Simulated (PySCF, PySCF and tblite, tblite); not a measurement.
# C7H11N: a path driven as ring inversion, and NMR exchange, part 2 of 3

PySCF and tblite. Atoms count from 0.

## (12) Nudged elastic band, leg 3

What the job is given:

```
{"job": {"xc": "GFN2-xTB", "basis": "xTB", "kind": "neb"}, "charge": 0, "multiplicity": 1}
C      1.990371     0.322607     0.799029
C      0.935349     0.103724    -0.281356
C      0.188893    -1.230315    -0.090189
C     -1.137857    -0.857830     0.564900
C     -1.500745     0.458541    -0.133966
C     -2.028717     0.190641    -1.449497
N     -2.439830    -0.024477    -2.494670
C     -0.153456     1.197020    -0.233655
H      2.462115     1.295759     0.679933
H      1.541304     0.275253     1.789060
H      2.763819    -0.439564     0.734910
H      1.433653     0.111880    -1.254107
H      0.762229    -1.933229     0.512230
H     -0.005953    -1.691025    -1.059946
H     -1.004147    -0.673502     1.632011
H     -1.900793    -1.625031     0.435560
H     -2.248919     1.036484     0.417267
H     -0.119625     1.846625    -1.108213
H     -0.020836     1.819012     0.652535
```

What it wrote:

```text
image   E - E0 / eV
  0       0.0000
  1       0.0098
  2       0.0086
  3       0.0133
  4       0.0086
  5       0.0047
  6       0.0020
```

Hardware: 1 thread of Arm Neoverse V1, shared host.

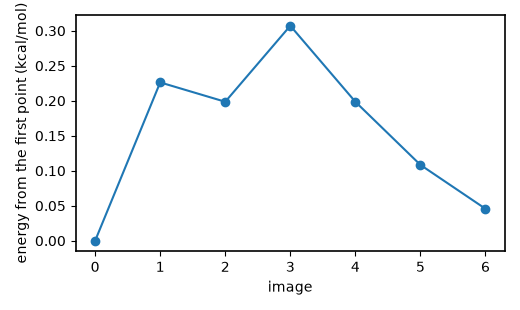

Energy along the band.

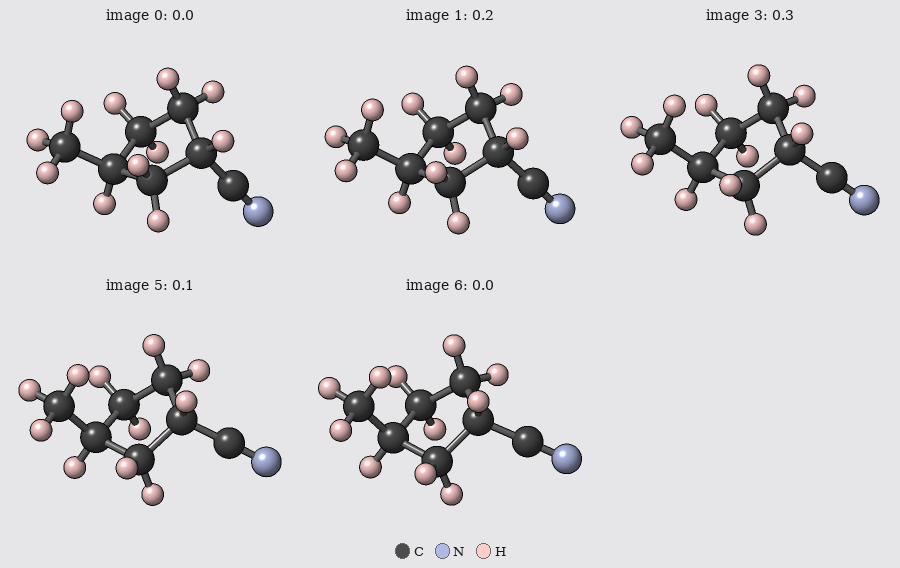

Images along the band, with energies in kcal/mol.

## (13) Saddle search, leg 3

What the job is given:

```
{"job": {"xc": "GFN2-xTB", "basis": "xTB", "kind": "saddle"}, "charge": 0, "multiplicity": 1}
C      1.882398     0.352379     0.970177
C      1.048291     0.076607    -0.278403
C      0.300163    -1.259838    -0.191697
C     -1.029623    -0.931354     0.479198
C     -1.391524     0.462067    -0.066704
C     -2.237684     0.325064    -1.225842
N     -2.881771     0.200088    -2.162567
C     -0.057732     1.128931    -0.476672
H      2.361211     1.326571     0.893768
H      1.270834     0.339624     1.869102
H      2.660945    -0.400563     1.072538
H      1.725260     0.075515    -1.136587
H      0.858738    -2.009168     0.367028
H      0.114739    -1.643634    -1.196162
H     -0.917608    -0.892185     1.563259
H     -1.797655    -1.667230     0.238682
H     -1.927042     1.058880     0.676689
H     -0.113529     1.441045    -1.521078
H      0.131589     2.017201     0.125270
```

What it wrote:

```text
step      E/eV     max force
  0    -639.43059   0.0543
  1    -639.43871   0.1044
  2    -639.43600   0.0250
  3    -639.43878   0.0484
  4    -639.43897   0.0404
  5    -639.43861   0.1829
  6    -639.43900   0.0128
  7    -639.43898   0.0372
  8    -639.43899   0.0036
lowest wavenumbers (cm-1): -24.2 130.9 180.4 220.2 255.4 353.1
```

Hardware: 1 thread of Arm Neoverse V1, shared host.

Point group C1; 1 imaginary mode, 24i cm⁻¹, carried by N6, C7, C0. Steps downhill from it reached both ends.

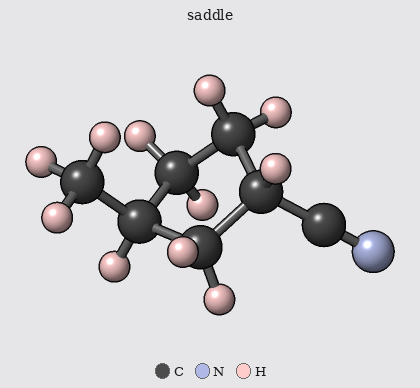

The saddle point.

## (14) Shieldings, start: PBE/pcSseg-1

What the job is given:

```
{"job": {"kind": "nmr", "xc": "PBE", "basis": "pcSseg-1", "pop": false}, "charge": 0, "multiplicity": 1}
C      2.222743     0.367748     0.479319
C      0.872878     0.008030    -0.121357
C      0.181030    -1.163777     0.578819
C     -1.281318    -1.072939     0.132205
C     -1.510869     0.413202    -0.244684
C     -1.871988     0.521153    -1.636179
N     -2.139759     0.597018    -2.745474
C     -0.166387     1.122400     0.008177
H      2.651382     1.225589    -0.033764
H      2.118460     0.613997     1.534383
H      2.913280    -0.467381     0.387839
H      1.000994    -0.234110    -1.181788
H      0.254386    -1.029279     1.659883
H      0.627752    -2.123345     0.323948
H     -1.966159    -1.391536     0.916985
H     -1.454550    -1.706908    -0.739116
H     -2.316376     0.862869     0.343307
H      0.002729     1.940197    -0.692139
H     -0.148032     1.526321     1.022175
```

What it wrote:

```text
coarse grid: 15488 points
cycle   1  E = -327.4446565742  dE =  7.383e-01  |g| = 6.681e-01  |ddm| = 3.933e+00
cycle   2  E = -327.1540250991  dE =  2.906e-01  |g| = 1.291e+00  |ddm| = 1.882e+00
cycle   3  E = -327.5241267516  dE = -3.701e-01  |g| = 4.206e-01  |ddm| = 1.335e+00
cycle   4  E = -327.5626407941  dE = -3.851e-02  |g| = 8.108e-02  |ddm| = 3.247e-01
cycle   5  E = -327.5640548314  dE = -1.414e-03  |g| = 2.202e-02  |ddm| = 1.040e-01
cycle   6  E = -327.5641633716  dE = -1.085e-04  |g| = 6.712e-03  |ddm| = 2.643e-02
cycle   7  E = -327.5641735429  dE = -1.017e-05  |g| = 1.510e-03  |ddm| = 5.881e-03
cycle   8  E = -327.5641740888  dE = -5.459e-07  |g| = 3.551e-04  |ddm| = 1.977e-03
final grid: 148544 points
cycle   9  E = -327.6324385474  dE = -5.325e-05  |g| = 1.500e-02  |ddm| = 4.660e-02
cycle  10  E = -327.6323502834  dE =  8.826e-05  |g| = 2.385e-02  |ddm| = 3.567e-02
cycle  11  E = -327.6324963140  dE = -1.460e-04  |g| = 2.075e-03  |ddm| = 2.311e-02
cycle  12  E = -327.6324972884  dE = -9.744e-07  |g| = 6.626e-04  |ddm| = 2.813e-03
cycle  13  E = -327.6324973510  dE = -6.268e-08  |g| = 3.967e-04  |ddm| = 6.494e-04
cycle  14  E = -327.6324973851  dE = -3.405e-08  |g| = 4.984e-05  |ddm| = 2.869e-04
cycle  15  E = -327.6324973856  dE = -5.061e-10  |g| = 1.725e-05  |ddm| = 5.355e-05
converged SCF energy = -327.6324973856

GIAO shielding tensors (ppm)
atom      isotropic    diamagn.    paramagn.     s11        s22        s33       span
  0 C      161.518     244.672     -83.155    142.326    157.385    184.842     42.515
  1 C      140.891     247.892    -107.001    116.091    150.631    155.951     39.860
  2 C      141.933     248.557    -106.624    112.645    144.802    168.351     55.705
  3 C      146.348     247.532    -101.184    113.554    154.376    171.114     57.559
  4 C      153.908     250.809     -96.902    129.376    165.001    167.346     37.971
  5 C       56.041     259.769    -203.728    -69.827    -55.091    293.041    362.868
  6 N      -23.931     342.077    -366.007   -189.911   -160.672    278.791    468.701
  7 C      135.501     248.253    -112.752    106.307    138.764    161.433     55.126
  8 H       30.227      28.856       1.371     25.561     27.894     37.228     11.667
  9 H       31.089      29.874       1.215     27.451     29.191     36.625      9.174
 10 H       30.205      28.700       1.505     25.629     27.763     37.223     11.594
 11 H       29.360      32.934      -3.574     25.828     28.741     33.512      7.685
 12 H       30.555      32.010      -1.455     25.825     29.995     35.844     10.018
 13 H       29.608      30.977      -1.369     25.274     27.831     35.720     10.446
 14 H       29.356      29.649      -0.293     24.536     27.730     35.801     11.265
 15 H       29.464      30.486      -1.021     24.584     28.795     35.014     10.430
 16 H       28.789      29.050      -0.261     24.958     26.358     35.053     10.095
 17 H       29.491      31.663      -2.172     25.296     28.501     34.675      9.379
 18 H       30.290      32.209      -1.919     25.838     29.746     35.286      9.448
```

Wall time 45 s (1 thread of Arm Neoverse V1, shared host); peak memory 0.71 GiB.

Key values: HOMO -7.64 eV, LUMO -0.28 eV; dipole 4.10 D.

## (15) Shieldings, saddle of leg 2: PBE/pcSseg-1

What the job is given:

```
{"job": {"kind": "nmr", "xc": "PBE", "basis": "pcSseg-1", "pop": false}, "charge": 0, "multiplicity": 1}
C      1.697834     0.586663     1.070652
C      1.142543    -0.062107    -0.194810
C      0.394307    -1.371475     0.116849
C     -1.109532    -1.042220     0.117214
C     -1.205686     0.478395    -0.112548
C     -2.382401     0.838766    -0.856875
N     -3.311825     1.112270    -1.464829
C      0.086735     0.820048    -0.866892
H      2.168671     1.539079     0.836000
H      0.910285     0.761534     1.799622
H      2.446020    -0.057861     1.526935
H      1.975930    -0.244901    -0.878353
H      0.709958    -1.773353     1.078963
H      0.612945    -2.123189    -0.641188
H     -1.593716    -1.329448     1.049749
H     -1.616023    -1.566835    -0.694376
H     -1.232124     1.010789     0.844028
H     -0.022606     0.543119    -1.917277
H      0.328687     1.880723    -0.812864
```

What it wrote:

```text
coarse grid: 15488 points
cycle   1  E = -327.4446444054  dE =  7.343e-01  |g| = 6.658e-01  |ddm| = 3.955e+00
cycle   2  E = -327.1584767029  dE =  2.862e-01  |g| = 1.287e+00  |ddm| = 1.908e+00
cycle   3  E = -327.5248145067  dE = -3.663e-01  |g| = 4.111e-01  |ddm| = 1.355e+00
cycle   4  E = -327.5611095529  dE = -3.630e-02  |g| = 8.939e-02  |ddm| = 3.303e-01
cycle   5  E = -327.5628626468  dE = -1.753e-03  |g| = 2.148e-02  |ddm| = 1.125e-01
cycle   6  E = -327.5629654135  dE = -1.028e-04  |g| = 6.895e-03  |ddm| = 2.744e-02
cycle   7  E = -327.5629761625  dE = -1.075e-05  |g| = 1.757e-03  |ddm| = 6.707e-03
cycle   8  E = -327.5629769036  dE = -7.412e-07  |g| = 3.304e-04  |ddm| = 2.043e-03
final grid: 148544 points
cycle   9  E = -327.6310916130  dE = -6.032e-05  |g| = 1.527e-02  |ddm| = 5.334e-02
cycle  10  E = -327.6309945456  dE =  9.707e-05  |g| = 2.480e-02  |ddm| = 3.624e-02
cycle  11  E = -327.6311511881  dE = -1.566e-04  |g| = 2.355e-03  |ddm| = 2.357e-02
cycle  12  E = -327.6311523217  dE = -1.134e-06  |g| = 1.066e-03  |ddm| = 3.374e-03
cycle  13  E = -327.6311525382  dE = -2.165e-07  |g| = 3.634e-04  |ddm| = 9.027e-04
cycle  14  E = -327.6311525668  dE = -2.860e-08  |g| = 5.704e-05  |ddm| = 2.892e-04
cycle  15  E = -327.6311525674  dE = -6.833e-10  |g| = 2.029e-05  |ddm| = 6.256e-05
converged SCF energy = -327.6311525674

GIAO shielding tensors (ppm)
atom      isotropic    diamagn.    paramagn.     s11        s22        s33       span
  0 C      157.720     247.544     -89.824    129.899    159.412    183.849     53.950
  1 C      142.309     247.125    -104.816    115.821    154.300    156.808     40.987
  2 C      146.957     247.619    -100.662    116.640    151.493    172.737     56.097
  3 C      147.429     246.368     -98.939    109.642    158.011    174.633     64.991
  4 C      154.134     248.888     -94.753    126.594    166.648    169.161     42.567
  5 C       58.686     257.267    -198.581    -59.690    -57.638    293.386    353.076
  6 N      -26.198     341.674    -367.872   -185.447   -181.196    288.050    473.497
  7 C      136.571     247.274    -110.702    106.432    144.586    158.695     52.263
  8 H       30.714      29.577       1.137     26.038     28.140     37.965     11.927
  9 H       30.839      30.956      -0.117     26.606     30.556     35.353      8.747
 10 H       30.615      29.377       1.237     26.237     28.131     37.476     11.239
 11 H       29.231      31.659      -2.428     25.272     26.991     35.430     10.157
 12 H       30.241      30.898      -0.656     25.570     29.103     36.051     10.481
 13 H       29.392      30.550      -1.158     24.392     27.860     35.923     11.531
 14 H       29.300      29.429      -0.129     24.781     27.714     35.405     10.624
 15 H       29.658      30.263      -0.605     24.367     29.059     35.547     11.180
 16 H       28.866      29.977      -1.111     24.468     28.347     33.784      9.316
 17 H       29.651      31.553      -1.902     25.228     28.608     35.116      9.888
 18 H       29.830      31.190      -1.360     25.800     28.493     35.198      9.398
```

It took 44 s on 1 thread of Arm Neoverse V1, shared host; peak memory 0.71 GiB.

This run: HOMO -7.62 eV, LUMO -0.21 eV; dipole 4.36 D.

## (16) Shieldings, end: PBE/pcSseg-1

What the job is given:

```
{"job": {"kind": "nmr", "xc": "PBE", "basis": "pcSseg-1", "pop": false}, "charge": 0, "multiplicity": 1}
C      1.679168     0.438838     1.085493
C      1.097911     0.066949    -0.275299
C      0.383826    -1.286708    -0.246455
C     -0.989257    -0.990106     0.360102
C     -1.297325     0.478816    -0.020817
C     -2.421438     0.556458    -0.917383
N     -3.303528     0.602241    -1.644007
C     -0.020141     1.024280    -0.697929
H      2.152766     1.417213     1.040148
H      0.904800     0.468528     1.847420
H      2.430101    -0.287976     1.387349
H      1.906301     0.067836    -1.011457
H      0.930231    -2.032719     0.328680
H      0.267619    -1.658110    -1.265897
H     -0.961963    -1.094642     1.444757
H     -1.752936    -1.669065    -0.019733
H     -1.544575     1.064287     0.870059
H     -0.140203     0.995993    -1.782777
H      0.181661     2.054137    -0.406469
```

What it wrote:

```text
coarse grid: 15488 points
cycle   1  E = -327.4435563230  dE =  7.377e-01  |g| = 6.697e-01  |ddm| = 3.931e+00
cycle   2  E = -327.1491044983  dE =  2.945e-01  |g| = 1.300e+00  |ddm| = 1.903e+00
cycle   3  E = -327.5250239396  dE = -3.759e-01  |g| = 4.108e-01  |ddm| = 1.350e+00
cycle   4  E = -327.5612507319  dE = -3.623e-02  |g| = 8.990e-02  |ddm| = 3.258e-01
cycle   5  E = -327.5630095666  dE = -1.759e-03  |g| = 2.111e-02  |ddm| = 1.109e-01
cycle   6  E = -327.5631073848  dE = -9.782e-05  |g| = 7.029e-03  |ddm| = 2.705e-02
cycle   7  E = -327.5631187172  dE = -1.133e-05  |g| = 1.635e-03  |ddm| = 6.642e-03
cycle   8  E = -327.5631193526  dE = -6.354e-07  |g| = 3.498e-04  |ddm| = 1.955e-03
final grid: 148544 points
cycle   9  E = -327.6309166317  dE = -5.715e-05  |g| = 1.529e-02  |ddm| = 5.306e-02
cycle  10  E = -327.6308185580  dE =  9.807e-05  |g| = 2.491e-02  |ddm| = 3.608e-02
cycle  11  E = -327.6309761851  dE = -1.576e-04  |g| = 2.120e-03  |ddm| = 2.356e-02
cycle  12  E = -327.6309772562  dE = -1.071e-06  |g| = 4.690e-04  |ddm| = 2.939e-03
cycle  13  E = -327.6309772836  dE = -2.736e-08  |g| = 3.259e-04  |ddm| = 5.244e-04
cycle  14  E = -327.6309773062  dE = -2.259e-08  |g| = 6.034e-05  |ddm| = 2.503e-04
cycle  15  E = -327.6309773069  dE = -7.177e-10  |g| = 1.935e-05  |ddm| = 5.820e-05
converged SCF energy = -327.6309773069

GIAO shielding tensors (ppm)
atom      isotropic    diamagn.    paramagn.     s11        s22        s33       span
  0 C      160.957     247.716     -86.760    134.157    164.078    184.634     50.478
  1 C      140.453     247.656    -107.203    116.333    150.144    154.882     38.549
  2 C      144.873     247.695    -102.822    117.283    148.892    168.445     51.162
  3 C      147.876     246.932     -99.056    110.896    154.369    178.362     67.466
  4 C      156.434     248.723     -92.289    128.340    169.279    171.682     43.342
  5 C       56.623     258.282    -201.659    -66.435    -57.314    293.619    360.055
  6 N      -24.289     341.654    -365.942   -185.170   -169.396    281.700    466.870
  7 C      137.616     247.066    -109.450    107.583    143.361    161.903     54.320
  8 H       30.700      29.629       1.071     26.149     28.280     37.670     11.521
  9 H       30.824      31.123      -0.299     26.327     30.673     35.472      9.145
 10 H       30.753      29.586       1.166     26.121     28.126     38.011     11.890
 11 H       29.220      31.690      -2.470     25.046     27.052     35.563     10.518
 12 H       30.102      30.887      -0.785     25.969     27.794     36.543     10.574
 13 H       29.573      31.143      -1.571     25.046     27.674     35.997     10.951
 14 H       29.316      30.470      -1.153     25.339     27.352     35.258      9.919
 15 H       29.473      29.984      -0.511     24.819     28.262     35.339     10.520
 16 H       28.739      29.234      -0.494     24.759     26.981     34.478      9.719
 17 H       29.499      31.388      -1.890     24.563     28.800     35.132     10.569
 18 H       29.721      30.942      -1.221     25.670     28.500     34.994      9.324
```

It took 42 s on 1 thread of Arm Neoverse V1, shared host; peak memory 0.71 GiB.

Key values: HOMO -7.63 eV, LUMO -0.34 eV; dipole 4.31 D.

## (17) Single-point energy, saddle of leg 1: PBE/pcSseg-1

What the job is given:

```
{"job": {"kind": "sp", "xc": "PBE", "basis": "pcSseg-1", "pop": false}, "charge": 0, "multiplicity": 1}
C      2.096916     0.380916     0.697970
C      0.894413     0.098252    -0.193619
C      0.197574    -1.239797     0.144572
C     -1.267956    -0.906855     0.445002
C     -1.509134     0.420976    -0.286691
C     -1.714834     0.190082    -1.695554
N     -1.871306     0.003254    -2.812755
C     -0.193543     1.173954    -0.053701
H      2.533263     1.346733     0.452014
H      1.802419     0.392643     1.745731
H      2.859140    -0.382880     0.562411
H      1.231772     0.072253    -1.233877
H      0.670472    -1.726738     0.996773
H      0.260593    -1.920031    -0.704719
H     -1.415493    -0.749035     1.514573
H     -1.948595    -1.691608     0.116015
H     -2.378185     0.962090     0.100194
H     -0.054217     1.996723    -0.754406
H     -0.193299     1.579067     0.960067
```

What it wrote:

```text
coarse grid: 15488 points
cycle   1  E = -327.4440740588  dE =  7.362e-01  |g| = 6.656e-01  |ddm| = 3.924e+00
cycle   2  E = -327.1597409001  dE =  2.843e-01  |g| = 1.277e+00  |ddm| = 1.864e+00
cycle   3  E = -327.5242711402  dE = -3.645e-01  |g| = 4.146e-01  |ddm| = 1.314e+00
cycle   4  E = -327.5614087010  dE = -3.714e-02  |g| = 8.365e-02  |ddm| = 3.210e-01
cycle   5  E = -327.5629083056  dE = -1.500e-03  |g| = 2.090e-02  |ddm| = 1.036e-01
cycle   6  E = -327.5630035680  dE = -9.526e-05  |g| = 7.005e-03  |ddm| = 2.609e-02
cycle   7  E = -327.5630147964  dE = -1.123e-05  |g| = 1.459e-03  |ddm| = 6.071e-03
cycle   8  E = -327.5630153027  dE = -5.062e-07  |g| = 3.670e-04  |ddm| = 2.017e-03
final grid: 148544 points
cycle   9  E = -327.6316869109  dE = -6.602e-05  |g| = 1.514e-02  |ddm| = 5.375e-02
cycle  10  E = -327.6315910581  dE =  9.585e-05  |g| = 2.454e-02  |ddm| = 3.630e-02
cycle  11  E = -327.6317451236  dE = -1.541e-04  |g| = 2.771e-03  |ddm| = 2.394e-02
cycle  12  E = -327.6317463144  dE = -1.191e-06  |g| = 1.612e-03  |ddm| = 3.368e-03
cycle  13  E = -327.6317468574  dE = -5.430e-07  |g| = 2.837e-04  |ddm| = 1.148e-03
cycle  14  E = -327.6317468756  dE = -1.821e-08  |g| = 4.969e-05  |ddm| = 2.459e-04
cycle  15  E = -327.6317468761  dE = -5.185e-10  |g| = 1.760e-05  |ddm| = 5.468e-05
converged SCF energy = -327.6317468761
```

Run time: 31 s. Hardware: 1 thread of Arm Neoverse V1, shared host; peak memory 0.49 GiB.

In short: HOMO -7.68 eV, LUMO -0.30 eV; dipole 3.92 D.

Single-point energy, minimum 1: PBE/pcSseg-1:

What the job is given:

```
{"job": {"kind": "sp", "xc": "PBE", "basis": "pcSseg-1", "pop": false}, "charge": 0, "multiplicity": 1}
C      2.221530     0.378262     0.452109
C      0.875726    -0.017144    -0.135570
C      0.183376    -1.153450     0.619163
C     -1.262295    -1.102669     0.123863
C     -1.524529     0.385964    -0.218046
C     -2.013904     0.510708    -1.567623
N     -2.382677     0.600620    -2.646502
C     -0.165139     1.102739    -0.069243
H      2.648323     1.212145    -0.100452
H      2.112273     0.675104     1.493484
H      2.916585    -0.456761     0.404541
H      1.011468    -0.315382    -1.180522
H      0.223409    -0.952270     1.691610
H      0.646109    -2.121516     0.434741
H     -1.967695    -1.471996     0.866942
H     -1.372917    -1.711958    -0.775172
H     -2.273694     0.824579     0.447839
H     -0.016331     1.857466    -0.841376
H     -0.112885     1.594104     0.903879
```

What it wrote:

```text
coarse grid: 15488 points
cycle   1  E = -327.4454836277  dE =  7.383e-01  |g| = 6.684e-01  |ddm| = 3.937e+00
cycle   2  E = -327.1542885762  dE =  2.912e-01  |g| = 1.293e+00  |ddm| = 1.887e+00
cycle   3  E = -327.5248240335  dE = -3.705e-01  |g| = 4.212e-01  |ddm| = 1.339e+00
cycle   4  E = -327.5634906141  dE = -3.867e-02  |g| = 8.100e-02  |ddm| = 3.256e-01
cycle   5  E = -327.5649042321  dE = -1.414e-03  |g| = 2.222e-02  |ddm| = 1.045e-01
cycle   6  E = -327.5650153309  dE = -1.111e-04  |g| = 6.664e-03  |ddm| = 2.658e-02
cycle   7  E = -327.5650253187  dE = -9.988e-06  |g| = 1.546e-03  |ddm| = 5.877e-03
final grid: 148544 points
cycle   8  E = -327.6324657232  dE = -5.411e-05  |g| = 1.491e-02  |ddm| = 4.921e-02
cycle   9  E = -327.6323787309  dE =  8.699e-05  |g| = 2.384e-02  |ddm| = 3.408e-02
cycle  10  E = -327.6325213117  dE = -1.426e-04  |g| = 3.048e-03  |ddm| = 2.193e-02
cycle  11  E = -327.6325228454  dE = -1.534e-06  |g| = 1.612e-03  |ddm| = 2.846e-03
cycle  12  E = -327.6325234022  dE = -5.568e-07  |g| = 2.438e-04  |ddm| = 1.386e-03
cycle  13  E = -327.6325234156  dE = -1.342e-08  |g| = 5.494e-05  |ddm| = 2.269e-04
cycle  14  E = -327.6325234163  dE = -6.717e-10  |g| = 1.709e-05  |ddm| = 6.019e-05
converged SCF energy = -327.6325234163
```

Run time: 30 s. Hardware: 1 thread of Arm Neoverse V1, shared host; peak memory 0.49 GiB.

This run: HOMO -7.64 eV, LUMO -0.28 eV; dipole 4.15 D.

(Part 2 of 3 ends here.)
